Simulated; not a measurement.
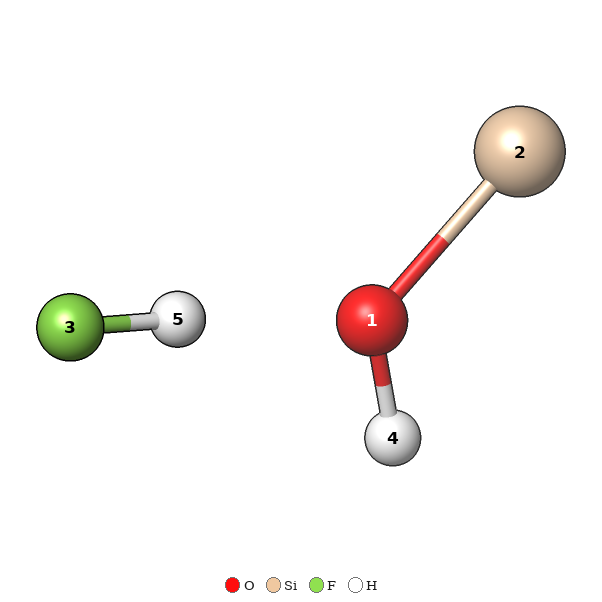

Numbered structure. State: neutral, doublet. The computed structure is the end point of a PBE0-D4/def2-TZVP optimisation. No frequency run is at hand to confirm it as a minimum.

List the bonds and their lengths.

| bond | length (Å) |
| --- | --- |
| O1–Si2 | 1.669 |
| O1–H4 | 0.963 |
| F3–H5 | 0.936 |

Time and hardware: the PBE0-D4/def2-TZVP run behind this (5 atoms in its input) needed 50 s on 2 threads of Arm Neoverse V2. The host was shared, so the time is rough. The program was a development build.
